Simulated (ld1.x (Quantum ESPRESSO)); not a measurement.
**Pseudopotential generation for Ag: TM, PBEsol**

Aim: build the potential from the settings below, then test how well it stands in for the atom: other configurations, scattering, ghost states and the plane-wave cutoff that it needs.

Program: ld1.x (Quantum ESPRESSO) 7.5. Reference atom: PBEsol, scalar-relativistic, spherical and spin-unpolarised. All values are calculated.

### Step 1. Settings

Typed settings, in words:

* element: silver (Ag, Z = 47)
* type: norm-conserving Troullier–Martins (Kleinman–Bylander form)
* frozen core: [Kr]
* valence charge: 11
* reference configuration: 4d10 5s0.5 5p0.5
* partial waves: 5s (bound): rc 2.05 bohr; 5p (bound): rc 3.05 bohr; 4d (bound): rc 1.25 bohr
* local potential: all-electron potential smoothed inside 1.15 bohr (lloc = -1)
* core correction: not asked for

The nodes and maxima of the atom's own shells, from an earlier all-electron run, set the scale for the radii.

All-electron outer shells of the reference configuration (PBEsol, scalar-relativistic, ld1.x):

```tsv
shell	level (eV)	outermost node (bohr)	outermost maximum (bohr)
4s	-96.05	0.44	0.82
4p	-59.61	0.44	0.87
4d	-8.53	0.43	1.04
5s	-5.16	1.11	2.46
5p	-1.23	1.25	3.62
```

### Step 2. Generation

Contents of Ag.in:

```
 &input
   title='Ag', zed=47., rel=1, dft='PBESOL', iswitch=3,
   config='[Kr] 4d10 5s0.5 5p0.5',
   nld=3, rlderiv=3.30, eminld=-3.0, emaxld=5.0, deld=0.02
 /
 &inputp
   pseudotype=2, tm=.true., lloc=-1, rcloc=1.15,
   nlcc=.false.,
   file_pseudopw='Ag.UPF', file_wfcaegen='ae.wfc', file_wfcncgen='nc.wfc', file_beta='beta', file_chi='chi'
 /
3
5S  1  0   0.50   0.00  2.05  2.05  0.0
5P  2  1   0.50   0.00  3.05  3.05  0.0
4D  3  2  10.00   0.00  1.25  1.25  0.0
 &test
   configts(1)='4d10 5s0.5 5p0.5'
 /
```

Started as:

```
$ ld1.x < Ag.in > Ag.out
```

The output, Ag.out (without the banner and most projector matrices):

```text
     Program LD1 v.7.5
     --------------------------- All-electron run ----------------------------

     Ag
     scalar relativistic calculation

     atomic number is 47.00
     dft =PBESOL   lsd =0 sic =0 latt =0  beta=0.20 tr2=1.0E-14
     Exchange-correlation= PBESOL
                           (   1   4  10   8   0   0   0)
     mesh =1237 r(mesh) =  99.46963 a.u. xmin = -7.00 dx = 0.01250
     1 Ry =  13.60569312 eV, c = 137.03599908

     n l     nl                  e(Ry)          e(Ha)          e(eV)
     1 0     1S 1( 2.00)     -1860.7925      -930.3963    -25317.3722
     2 0     2S 1( 2.00)      -274.0572      -137.0286     -3728.7378
     2 1     2P 1( 6.00)      -245.8740      -122.9370     -3345.2857
     3 0     3S 1( 2.00)       -50.2870       -25.1435      -684.1889
     3 1     3P 1( 6.00)       -41.0318       -20.5159      -558.2667
     4 0     4S 1( 2.00)        -7.0599        -3.5299       -96.0545
     4 1     4P 1( 6.00)        -4.3812        -2.1906       -59.6089
     3 2     3D 1(10.00)       -26.4258       -13.2129      -359.5408
     4 2     4D 1(10.00)        -0.6266        -0.3133        -8.5256
     5 0     5S 1( 0.50)        -0.3795        -0.1898        -5.1639
     5 1     5P 1( 0.50)        -0.0901        -0.0451        -1.2262

     final scf error:  5.5E-15 reached in  29 iterations

     Etot =  -10626.868974 Ry,   -5313.434487 Ha, -144585.918115 eV

     Ekin =   11039.418672 Ry,    5519.709336 Ha,  150198.942706 eV
     Encl =  -25689.390837 Ry,  -12844.695418 Ha, -349521.968241 eV
     Eh   =    4316.079894 Ry,    2158.039947 Ha,   58723.258536 eV
     Exc  =    -292.976703 Ry,    -146.488352 Ha,   -3986.151116 eV

     normalization and overlap integrals

     s(1S/1S) =  1.000000  <r> =   0.0311  <r2> =    0.0013  r(max) =   0.0202
     s(2S/2S) =  1.000000  <r> =   0.1350  <r2> =    0.0215  r(max) =   0.1136
     s(2P/2P) =  1.000000  <r> =   0.1177  <r2> =    0.0169  r(max) =   0.0907
     s(3S/3S) =  1.000000  <r> =   0.3688  <r2> =    0.1556  r(max) =   0.3328
     s(3P/3P) =  1.000000  <r> =   0.3678  <r2> =    0.1571  r(max) =   0.3246
     s(4S/4S) =  1.000000  <r> =   0.9120  <r2> =    0.9433  r(max) =   0.8186
     s(4P/4P) =  1.000000  <r> =   1.0011  <r2> =    1.1506  r(max) =   0.8714
     s(3D/3D) =  1.000000  <r> =   0.3459  <r2> =    0.1426  r(max) =   0.2725
     s(4D/4D) =  1.000000  <r> =   1.4097  <r2> =    2.4666  r(max) =   1.0381
     s(5S/5S) =  1.000000  <r> =   3.0773  <r2> =   11.0279  r(max) =   2.4592
     s(5P/5P) =  1.000000  <r> =   5.0596  <r2> =   31.2154  r(max) =   3.6232

     ------------------------ End of All-electron run ------------------------

     --------------------- Generating NC pseudopotential ---------------------

      Generating local potential from pseudized AE potential:
      Matching radius rcloc =   1.1500

      Local pseudo, rcloc= 1.162 Estimated cut-off energy=    18.73 Ry

      Wfc   5S  rcut= 2.064  Using Troullier-Martins method

      Wfc   5P  rcut= 3.080  Using Troullier-Martins method

      Wfc   4D  rcut= 1.252  Using Troullier-Martins method

     ------------------- End of pseudopotential generation -------------------

     [... the all-electron block is printed once more ...]


     Computing logarithmic derivative in   3.29901
     Message from routine run_pseudo:
     Warning: convergence not achieved
     Computing logarithmic derivative in   3.29901
     Computing the partial wave expansion
     R is outside the sphere for l=    0 j= 0.00
     R is outside the sphere for l=    1 j= 0.00
     R is outside the sphere for l=    2 j= 0.00

     ---------------------- Testing the pseudopotential ----------------------

     Ag
     scalar relativistic calculation

     atomic number is 47.00   valence charge is 11.00
     dft =PBESOL   lsd =0 sic =0 latt =0  beta=0.20 tr2=1.0E-14
     mesh =1237 r(mesh) =  99.46963 xmin = -7.00 dx = 0.01250

     n l     nl             e AE (Ry)        e PS (Ry)    De AE-PS (Ry)
     3 2     4D   1(10.00)       -0.62662       -0.62661       -0.00000
     1 0     5S   1( 0.50)       -0.37954       -0.37954        0.00000
     2 1     5P   1( 0.50)       -0.09012       -0.09012       -0.00000

     eps = 1.8E-10  iter =201

     Etot =  -10626.868974 Ry,   -5313.434487 Ha, -144585.918115 eV
     Etotps =   -74.036048 Ry,     -37.018024 Ha,   -1007.311755 eV

     Ekin =      67.356291 Ry,      33.678146 Ha,     916.429026 eV
     Encl =    -205.871442 Ry,    -102.935721 Ha,   -2801.023660 eV
     Ehrt =      70.976647 Ry,      35.488323 Ha,     965.686477 eV
     Ecxc =     -11.268430 Ry,      -5.634215 Ha,    -153.314802 eV
     Epseu=       4.770885 Ry,       2.385443 Ha,      64.911203 eV

     ---------------------- End of pseudopotential test ----------------------
```

Wall time 3.4 s (1 thread of Neoverse-V1, shared host). (Generation and the later configuration tests together.)

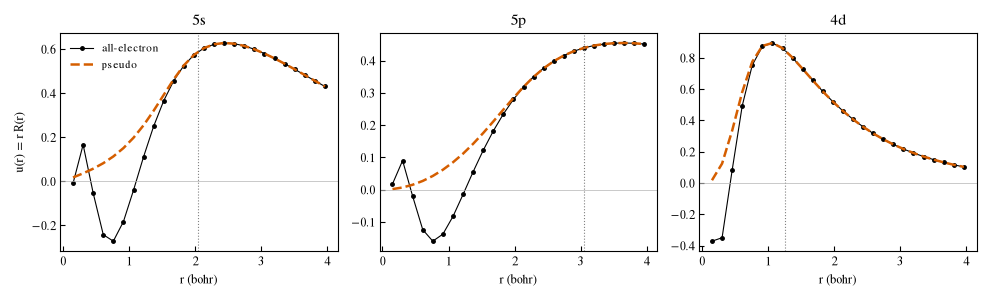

All-electron and pseudo partial waves (5s, 5p, 4d), with the matching radii dotted. The curves join 26 sampled radii, too few to resolve the innermost nodes.

### Step 3. Configuration tests

Contents of Ag.test.in:

```
 &input
   title='Ag', zed=47., rel=1, dft='PBESOL', iswitch=2,
   config='[Kr] 4d10 5s0.5 5p0.5'
 /
 &test
   file_pseudo='Ag.UPF', nconf=8,
   configts(1)='4d10 5s0.5 5p0.5',
   configts(2)='4d10 5s1 5p0',
   configts(3)='4d10 5s0 5p0',
   configts(4)='4d9 5s0 5p0',
   configts(5)='4d9 5s1 5p0',
   configts(6)='4d10 5s0 5p1',
   configts(7)='4d9 5s1 5p1',
   configts(8)='4d9 5s2 5p0'
 /
```

Started as:

```
$ ld1.x < Ag.test.in > Ag.test.out
```

Ag.test.out, the pseudopotential blocks, each with the warnings that came before it:

```text
     Warning: convergence not achieved
     ---------------------- Testing the pseudopotential ----------------------

     Ag
     scalar relativistic calculation

     atomic number is 47.00   valence charge is 11.00
     dft =PBESOL   lsd =0 sic =0 latt =0  beta=0.20 tr2=1.0E-14
     mesh =1237 r(mesh) =  99.46963 xmin = -7.00 dx = 0.01250

     n l     nl             e AE (Ry)        e PS (Ry)    De AE-PS (Ry)
     3 2     4D   1(10.00)       -0.62662       -0.62661       -0.00000
     1 0     5S   1( 0.50)       -0.37954       -0.37954        0.00000
     2 1     5P   1( 0.50)       -0.09012       -0.09012       -0.00000

     eps = 3.0E-10  iter =201

     Etot =  -10626.868974 Ry,   -5313.434487 Ha, -144585.918115 eV
     Etotps =   -74.036048 Ry,     -37.018024 Ha,   -1007.311755 eV

     Ekin =      67.356291 Ry,      33.678146 Ha,     916.429026 eV
     Encl =    -205.871442 Ry,    -102.935721 Ha,   -2801.023660 eV
     Ehrt =      70.976647 Ry,      35.488323 Ha,     965.686477 eV
     Ecxc =     -11.268430 Ry,      -5.634215 Ha,    -153.314802 eV
     Epseu=       4.770885 Ry,       2.385443 Ha,      64.911203 eV

     ---------------------- End of pseudopotential test ----------------------

     Warning: convergence not achieved
     ---------------------- Testing the pseudopotential ----------------------

     Ag
     [...]
     n l     nl             e AE (Ry)        e PS (Ry)    De AE-PS (Ry)
     3 2     4D   1(10.00)       -0.54776       -0.54831        0.00055
     1 0     5S   1( 1.00)       -0.32490       -0.32485       -0.00005
     2 1     5P   1( 0.00)       -0.04913       -0.04908       -0.00005

     eps = 9.9E-12  iter =201

     Etot =  -10627.010055 Ry,   -5313.505027 Ha, -144587.837622 eV
     Etotps =   -74.177158 Ry,     -37.088579 Ha,   -1009.231647 eV
     dEtot_ae =      -0.141081 Ry
     dEtot_ps =      -0.141109 Ry,   Delta E=       0.000028 Ry

     [...]
     ---------------------- End of pseudopotential test ----------------------

     ---------------------- Testing the pseudopotential ----------------------

     Ag
     [...]
     n l     nl             e AE (Ry)        e PS (Ry)    De AE-PS (Ry)
     3 2     4D   1(10.00)       -1.14970       -1.14748       -0.00222
     1 0     5S   1( 0.00)       -0.82558       -0.82554       -0.00005
     2 1     5P   1( 0.00)       -0.45342       -0.45355        0.00013

     eps = 7.9E-16  iter =  7

     Etot =  -10626.440783 Ry,   -5313.220392 Ha, -144580.092288 eV
     Etotps =   -73.607752 Ry,     -36.803876 Ha,   -1001.484489 eV
     dEtot_ae =       0.428190 Ry
     dEtot_ps =       0.428296 Ry,   Delta E=      -0.000106 Ry

     [...]
     ---------------------- End of pseudopotential test ----------------------

     Warning: n=2, l=1 expected 0 nodes, found 1
     ---------------------- Testing the pseudopotential ----------------------

     Ag
     [...]
     n l     nl             e AE (Ry)        e PS (Ry)    De AE-PS (Ry)
     3 2     4D   1( 9.00)       -2.12305       -2.12492        0.00187
     1 0     5S   1( 0.00)       -1.52198       -1.51977       -0.00221
     2 1     5P   1( 0.00)       -1.04282       -1.04282        0.00000

     eps = 6.0E-16  iter =  7

     Etot =  -10624.815478 Ry,   -5312.407739 Ha, -144557.978886 eV
     Etotps =   -71.983042 Ry,     -35.991521 Ha,    -979.379186 eV
     dEtot_ae =       2.053495 Ry
     dEtot_ps =       2.053006 Ry,   Delta E=       0.000489 Ry

     [...]
     ---------------------- End of pseudopotential test ----------------------

     Warning: convergence not achieved
     ---------------------- Testing the pseudopotential ----------------------

     Ag
     [...]
     n l     nl             e AE (Ry)        e PS (Ry)    De AE-PS (Ry)
     3 2     4D   1( 9.00)       -1.41528       -1.41855        0.00327
     1 0     5S   1( 1.00)       -0.93976       -0.93705       -0.00271
     2 1     5P   1( 0.00)       -0.53214       -0.62043        0.08829  !

     eps = 4.3E-10  iter =201

     Etot =  -10626.042498 Ry,   -5313.021249 Ha, -144574.673336 eV
     Etotps =   -73.207757 Ry,     -36.603878 Ha,    -996.042271 eV
     dEtot_ae =       0.826476 Ry
     dEtot_ps =       0.828292 Ry,   Delta E=      -0.001816 Ry

     [...]
     ---------------------- End of pseudopotential test ----------------------

     ---------------------- Testing the pseudopotential ----------------------

     Ag
     [...]
     n l     nl             e AE (Ry)        e PS (Ry)    De AE-PS (Ry)
     3 2     4D   1(10.00)       -0.69492       -0.69436       -0.00056
     1 0     5S   1( 0.00)       -0.42467       -0.42462       -0.00006
     2 1     5P   1( 1.00)       -0.12339       -0.12340        0.00001

     eps = 9.3E-16  iter =  9

     Etot =  -10626.721252 Ry,   -5313.360626 Ha, -144583.908255 eV
     Etotps =   -73.888310 Ry,     -36.944155 Ha,   -1005.301673 eV
     dEtot_ae =       0.147722 Ry
     dEtot_ps =       0.147738 Ry,   Delta E=      -0.000016 Ry

     [...]
     ---------------------- End of pseudopotential test ----------------------

     Warning: convergence not achieved
     ---------------------- Testing the pseudopotential ----------------------

     Ag
     [...]
     n l     nl             e AE (Ry)        e PS (Ry)    De AE-PS (Ry)
     3 2     4D   1( 9.00)       -0.92004       -0.92737        0.00733  !
     1 0     5S   1( 1.00)       -0.49902       -0.49752       -0.00150
     2 1     5P   1( 1.00)       -0.15307       -0.15186       -0.00121

     eps = 6.4E-12  iter =201

     Etot =  -10626.377435 Ry,   -5313.188717 Ha, -144579.230389 eV
     Etotps =   -73.540621 Ry,     -36.770310 Ha,   -1000.571115 eV
     dEtot_ae =       0.491539 Ry
     dEtot_ps =       0.495428 Ry,   Delta E=      -0.003889 Ry

     [...]
     ---------------------- End of pseudopotential test ----------------------

     Warning: convergence not achieved
     ---------------------- Testing the pseudopotential ----------------------

     Ag
     [...]
     n l     nl             e AE (Ry)        e PS (Ry)    De AE-PS (Ry)
     3 2     4D   1( 9.00)       -0.78707       -0.79339        0.00632  !
     1 0     5S   1( 2.00)       -0.41107       -0.40867       -0.00239
     2 1     5P   1( 0.00)       -0.08764       -0.08600       -0.00165

     eps = 1.2E-11  iter =201

     Etot =  -10626.712334 Ry,   -5313.356167 Ha, -144583.786920 eV
     Etotps =   -73.875068 Ry,     -36.937534 Ha,   -1005.121499 eV
     dEtot_ae =       0.156640 Ry
     dEtot_ps =       0.160981 Ry,   Delta E=      -0.004341 Ry

     [...]
     ---------------------- End of pseudopotential test ----------------------
```

Excitation and ionisation energies from 4d10 5s0.5 5p0.5, with the error of the potential. A star marks tests that logged a warning.

| valence configuration | charge | ΔE all-electron (eV) | error AE − PS (meV) |
| --- | --- | --- | --- |
| 4d10 5s1 5p0 * | 0 | -1.920 | +0.4 |
| 4d10 5s0 5p0 | +1 | 5.826 | -1.4 |
| 4d9 5s0 5p0 * | +2 | 27.939 | +6.7 |
| 4d9 5s1 5p0 * | +1 | 11.245 | -25 |
| 4d10 5s0 5p1 | 0 | 2.010 | -0.2 |
| 4d9 5s1 5p1 * | 0 | 6.688 | -53 |
| 4d9 5s2 5p0 * | 0 | 2.131 | -59 |

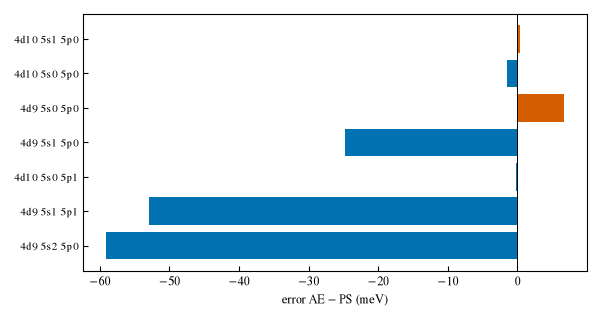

Error of the potential in each test configuration.

### Step 4. Does it scatter like the atom?

Taken from the files of the generation run. The phase is arctan(r·u′/u) with u = r·R, unwrapped, with energies in Ry. A pole is an energy at which the radial function vanishes at the test radius. The pseudo phase is shifted by a multiple of π to meet the all-electron one at the reference energy. Levels narrower than the energy grid can be missing from the poles. The last column is the largest difference on the grid between −1 and +1 Ry.

| channel | radius (bohr) | reference (Ry) | poles AE | poles PS | window around the reference with phases within 0.05 rad (Ry) | largest difference near zero (rad) |
| --- | --- | --- | --- | --- | --- | --- |
| s | 3.30 | -0.38 | 0.39 | 0.37, 2.54 | below 1.2 | 0.018 |
| p | 3.30 | -0.09 | 1.24 | 1.18, 4.80 | below 2.1 | 0.008 |
| d | 3.30 | -0.63 | -0.56, 2.86 | -0.56, 2.85 | the whole range | 0.002 |

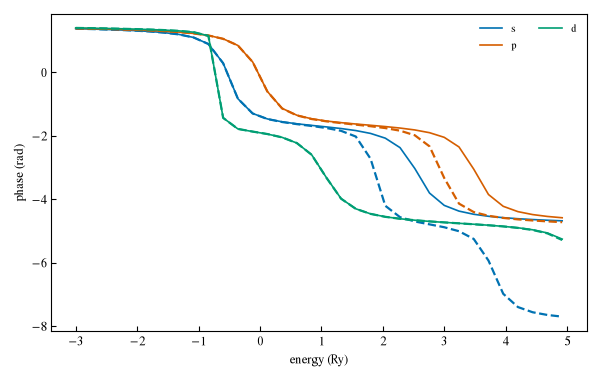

All-electron (solid) and pseudo (dashed) phases against energy.

### Step 5. Cutoff and ghost test in a Bessel basis

This step uses the generator's waves and projectors in a separate script. Basis: spherical Bessel functions vanishing at 20 bohr, q² up to the cutoff; potential fixed at the reference.

All-electron valence levels (Ry): 5s -0.3795, 5p -0.0901, 4d -0.6266. The lowest levels of each channel (Ry) by cutoff; the last column sums, over occupied levels, occupation times the distance from the level at 400 Ry. A positive value at high cutoff is not a bound level.

```csv
cutoff (Ry),s #1,s #2,p #1,p #2,d #1,f #1,Σ f·Δε (mRy)
8,-3.8686,-0.3731,-0.0899,0.0282,0.0305,0.0872,6574.4
18,-11.9249,-0.3788,-1.7030,-0.0901,-0.1153,0.0872,5113.9
30,-14.7528,-0.3793,-4.3693,-0.0901,-0.4072,0.0872,2194.8
50,-16.1020,-0.3795,-5.7872,-0.0901,-0.6052,0.0872,214.1
70,-16.3091,-0.3795,-6.0850,-0.0901,-0.6251,0.0872,15.5
80,-16.3302,-0.3795,-6.1292,-0.0901,-0.6262,0.0872,4.4
90,-16.3419,-0.3795,-6.1443,-0.0901,-0.6265,0.0872,1.0
110,-16.3471,-0.3795,-6.1558,-0.0901,-0.6266,0.0872,0.7
400,-16.3486,-0.3795,-6.1579,-0.0901,-0.6266,0.0872,0.0
```

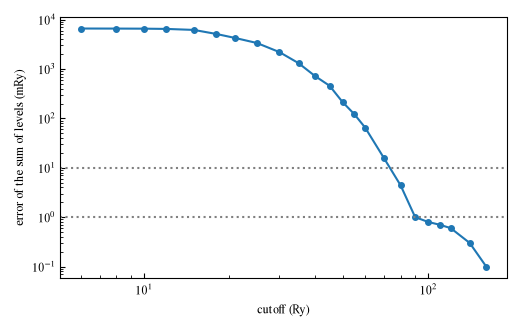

Occupation-weighted error of the valence levels against the cutoff; the dotted lines mark 10 and 1 mRy.

The sum stays within 10 mRy from 80 Ry and within 1 mRy from 90 Ry. The sum leaves out empty levels, which can need more. Ghost test: ghost states, bound below the all-electron valence or empty levels of the same l: s at -222.4 eV, p at -83.8 eV.

### Step 6. Results

| quantity | value |
| --- | --- |
| cutoffs for 10 and 1 mRy, occupied levels | 80 Ry and 90 Ry |
| bound ghosts | s at -222.43 eV, p at -83.78 eV |
| largest test error (AE − PS) | -59 meV, for 4d9 5s2 5p0 (one of 6 tests with a warning) |
| largest phase difference near zero energy, channels read | 0.018 rad |

**Reading.** It has a bound ghost (s, p), a state that the atom doesn't have, and that rules the file out. By total energies transferability is fair: the largest error is 59 meV on 2.1 eV, for 4d9 5s2 5p0. It counts as hard, with 80 Ry needed at the looser tolerance. The slowest occupied level is 4d: taken alone it needs 80 Ry to come within 1 mRy, against 18 Ry for 5s. Near zero energy the phases of the channels with partial waves agree within 0.018 rad. These are tests on the free atom; a crystal test is still owed.
